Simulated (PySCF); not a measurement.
# C6H6 (Benzvalene): levels of theory compared

Wanted: a comparison of 6 runs (HF/STO-3G, HF/6-31G**, B3LYP/6-31G*, PBE/def2-TZVP, MP2/6-31G**) of C6H6 (Benzvalene). The job is set up through a Python script.

Program for the calculation: PySCF 2.14.0.

## 1. The molecule

The species is C6H6 (12 atoms), meant as a singlet with charge 0. SMILES: `C1=CC2C3C1C23`. The coordinates come from a PBE0-D4/def2-TZVP relaxation. This is one conformer, not always the lowest.

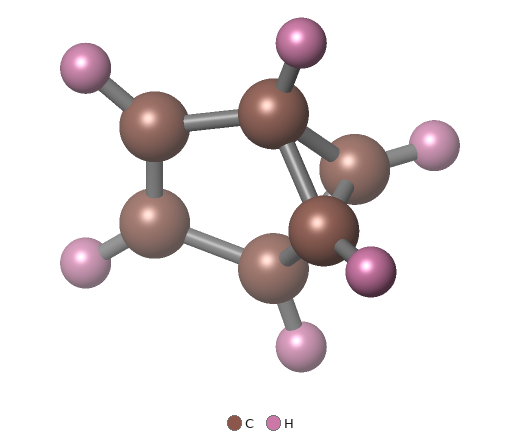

Viewed from a chosen angle; carbon brown, hydrogen pink.

## 2. Energy and gradient at HF/STO-3G (run 1)

The input, input.py:

```python
from pyscf import gto, scf

mol = gto.M(
    atom='''
C     -0.991709    -2.268578    -1.125313
C     -0.154958    -2.414031     1.242854
C      0.746952     0.195265     1.890501
C      1.677661     1.467505    -0.502592
C     -0.594432     0.428439    -1.906072
C     -0.804702     2.098352     0.413170
H     -1.795391    -3.737633    -2.292578
H     -0.106316    -4.031258     2.487333
H      1.545513     0.703677     3.704638
H      3.328790     2.551338    -1.019394
H     -1.088747     1.161577    -3.751447
H     -1.762661     3.845309     0.858937
''',
    verbose=4,
    charge=0,
    basis='sto-3g',
    max_memory=1860,
    unit='bohr',
)

mf = scf.RHF(mol)
mf.conv_tol = 1e-10
mf.kernel()
if not mf.converged:
    mf = mf.newton().run(mf.mo_coeff, mf.mo_occ)

e_tot = mf.e_tot
print('E(%s) = %.9f' % ('HF', e_tot))
grad = mf.nuc_grad_method().kernel()
mf.analyze()
```

On the command line:

```bash
$ OMP_NUM_THREADS=1 python input.py
```

Output:

```text
PySCF version 2.14.0

[... 64 lines left out ...]
converged SCF energy = -227.782797179284
[... 18 lines left out ...]
DFT Exchange-Correlation Energy =      -33.330738028504868
[... 7 lines left out ...]
MO #6   energy= -11.0060352268273  occ= 2
[... 5 lines left out ...]
MO #12  energy= -0.693938717213507 occ= 2
[... 5 lines left out ...]
MO #18  energy= -0.455807450750071 occ= 2
[... 5 lines left out ...]
MO #24  energy= 0.578210918836321  occ= 0
[... 5 lines left out ...]
MO #30  energy= 0.712294714634054  occ= 0
[... 5 lines left out ...]
MO #36  energy= 1.11988084305595   occ= 0
[... 51 lines left out ...]
Dipole moment(X, Y, Z, Debye):  0.17946,  0.73220, -0.01843
```

It took 2 s on 1 thread of Arm Neoverse V2, shared host; peak memory 0.12 GiB.

## 3. Energy and forces at HF/6-31G(d,p) (spherical functions) (run 2)

The input, input.py:

```python
# Benzvalene
import pyscf.grad
from pyscf import gto, scf

mol = gto.M(
    atom='''
C   -0.524790  -1.200480  -0.595490
C   -0.082000  -1.277450   0.657690
C    0.395270   0.103330   1.000410
C    0.887780   0.776570  -0.265960
C   -0.314560   0.226720  -1.008650
C   -0.425830   1.110400   0.218640
H   -0.950080  -1.977870  -1.213180
H   -0.056260  -2.133250   1.316240
H    0.817850   0.372370   1.960410
H    1.761520   1.350110  -0.539440
H   -0.576140   0.614680  -1.985180
H   -0.932760   2.034850   0.454530
''',
    charge=0,
    verbose=4,
    max_memory=1860,
    basis='6-31g**',
)

calc0 = scf.RHF(mol)
calc0.conv_tol = 1e-10
calc0.kernel()
if not calc0.converged:
    calc0 = calc0.newton().run(calc0.mo_coeff, calc0.mo_occ)

e_tot = calc0.e_tot
print('E = %.10f Eh' % e_tot)
grad = calc0.Gradients().kernel()
calc0.analyze()
```

On the command line:

```bash
$ OMP_NUM_THREADS=1 python input.py
```

Output:

```text
PySCF version 2.14.0

[... 68 lines left out ...]
converged SCF energy = -230.581368138175
[... 29 lines left out ...]
MO #9   energy= -0.934066435313669 occ= 2
[... 14 lines left out ...]
MO #24  energy= 0.289092727567606  occ= 0
[... 14 lines left out ...]
MO #39  energy= 0.754795074417611  occ= 0
[... 14 lines left out ...]
MO #54  energy= 1.10246495079939   occ= 0
[... 14 lines left out ...]
MO #69  energy= 1.87365888102797   occ= 0
[... 14 lines left out ...]
MO #84  energy= 2.52255845085988   occ= 0
[... 14 lines left out ...]
MO #99  energy= 2.93961222191126   occ= 0
[... 14 lines left out ...]
MO #114 energy= 4.24741512424428   occ= 0
[... 129 lines left out ...]
Dipole moment(X, Y, Z, Debye):  0.20309,  0.82787, -0.02091
```

Wall time 15 s (1 thread of Arm Neoverse V2, shared host); peak memory 0.28 GiB.

Runs 3 to 4 aren't shown in full; the table further down has their settings and results.

## 4. Energy and gradient at PBE/def2-TZVP (run 5)

The input, job.py:

```python
from pyscf import gto, dft

mol = gto.M(
    atom='''
C     -0.524790    -1.200480    -0.595490
C     -0.082000    -1.277450     0.657690
C      0.395270     0.103330     1.000410
C      0.887780     0.776570    -0.265960
C     -0.314560     0.226720    -1.008650
C     -0.425830     1.110400     0.218640
H     -0.950080    -1.977870    -1.213180
H     -0.056260    -2.133250     1.316240
H      0.817850     0.372370     1.960410
H      1.761520     1.350110    -0.539440
H     -0.576140     0.614680    -1.985180
H     -0.932760     2.034850     0.454530
''',
    charge=0,
    verbose=3,
    basis='def2-tzvp',
    max_memory=1860,
)

myscf = dft.RKS(mol)
myscf.xc = 'pbe'
myscf.grids.level = 5
myscf.conv_tol = 1e-10
myscf.kernel()
if not myscf.converged:
    myscf = myscf.newton().run(myscf.mo_coeff, myscf.mo_occ)

e_final = myscf.e_tot
print('E = %.10f Eh' % e_final)
grad = myscf.nuc_grad_method().kernel()
dip = myscf.dip_moment()
pop, q = myscf.mulliken_pop()
```

On the command line:

```bash
$ OMP_NUM_THREADS=1 python job.py
```

Output:

```text
converged SCF energy = -231.902217830056
[... 9 lines left out ...]
Dipole moment(X, Y, Z, Debye):  0.22852,  0.93176, -0.02355
[... 235 lines left out ...]
charge of   11H =      0.12720
```

Wall time 4.9 min (1 thread of Arm Neoverse V2, shared host); peak memory 1.9 GiB.

## 5. Energy and gradient at MP2/6-31G(d,p) (spherical functions) (run 6)

The input, calc.py:

```python
# Benzvalene
import pyscf.grad
from pyscf import gto, scf, mp

mol = gto.M(
    atom='''
C       -0.524790      -1.200480      -0.595490
C       -0.082000      -1.277450       0.657690
C        0.395270       0.103330       1.000410
C        0.887780       0.776570      -0.265960
C       -0.314560       0.226720      -1.008650
C       -0.425830       1.110400       0.218640
H       -0.950080      -1.977870      -1.213180
H       -0.056260      -2.133250       1.316240
H        0.817850       0.372370       1.960410
H        1.761520       1.350110      -0.539440
H       -0.576140       0.614680      -1.985180
H       -0.932760       2.034850       0.454530
''',
    verbose=4,
    charge=0,
    max_memory=1860,
    basis='6-31g**',
    spin=0,
)

mf = scf.RHF(mol)
mf.conv_tol = 1e-10
mf.kernel()
if not mf.converged:
    mf = mf.newton().run(mf.mo_coeff, mf.mo_occ)

pt = mp.MP2(mf, frozen=6).run()
etot = pt.e_tot
print(f'total energy: {etot:.8f} hartree')
grad = pt.Gradients().kernel()
mf.analyze()
```

On the command line:

```bash
$ OMP_NUM_THREADS=1 python calc.py
```

Output:

```text
PySCF version 2.14.0

[... 77 lines left out ...]
total energy: -231.37849797 hartree
[... 25 lines left out ...]
MO #9   energy= -0.934066435313669 occ= 2
[... 14 lines left out ...]
MO #24  energy= 0.289092727567606  occ= 0
[... 14 lines left out ...]
MO #39  energy= 0.754795074417611  occ= 0
[... 14 lines left out ...]
MO #54  energy= 1.10246495079939   occ= 0
[... 14 lines left out ...]
MO #69  energy= 1.87365888102797   occ= 0
[... 14 lines left out ...]
MO #84  energy= 2.52255845085988   occ= 0
[... 14 lines left out ...]
MO #99  energy= 2.93961222191126   occ= 0
[... 14 lines left out ...]
MO #114 energy= 4.24741512424428   occ= 0
[... 129 lines left out ...]
Dipole moment(X, Y, Z, Debye):  0.20309,  0.82787, -0.02091
```

Run time: 28 s. Hardware: 1 thread of Arm Neoverse V2, shared host; peak memory 0.9 GiB.

## 6. Overview of the runs

```
run                               level  integration grid  Cartesian functions  energy (Eh)  dipole moment (D) of the reference  HOMO energy (eV)  LUMO energy (eV)  wall time
  1                           HF/STO-3G                 –                   no  -227.782797                                0.75             -7.22              8.43        2 s
  2    HF/6-31G** (spherical functions)                 –                   no  -230.581368                                0.85             -8.43              4.84       15 s
  3  B3LYP/6-31G* (spherical functions)                 5                   no  -232.114558                                0.86             -5.71              0.63       44 s
  4  B3LYP/6-31G* (Cartesian functions)                 5                  yes  -232.118732                                0.86             -5.71              0.63       47 s
  5                       PBE/def2-TZVP                 5                   no  -231.902218                                0.96             -5.17             -0.72    4.9 min
  6   MP2/6-31G** (spherical functions)                 –                   no  -231.378498                                0.85             -8.43              4.84       28 s
```

## 7. Summary of results

| quantity | value |
| --- | --- |
| run 6: total energy | -231.37850 Eh |
| run 6: dipole moment (Hartree–Fock density) | 0.85 D |
| run 6: HOMO energy (Hartree–Fock orbitals) | -8.43 eV |
| run 6: LUMO energy (Hartree–Fock orbitals) | 4.84 eV |
| run 6: HOMO–LUMO gap (Hartree–Fock orbitals) | 13.27 eV |
| run 6: correlation energy (6 core orbitals frozen) | -797.1 mEh |
| run 6: largest force on an atom | 0.960 eV/Å |

In words: Over runs 1, 2, 3, 4, 5 the dipole moment (its size) runs from 0.75 D (HF/STO-3G) to 0.96 D (PBE/def2-TZVP). The two ends differ in method and basis. Over runs 1, 2, 3, 4, 5 the HOMO–LUMO gap runs from 4.45 eV (PBE/def2-TZVP) to 15.65 eV (HF/STO-3G). Totals of different functionals can't be ranked against each other. In run 1 the basis is minimal, so the values are rough. All runs together took 7.2 min, the longest 4.9 min.
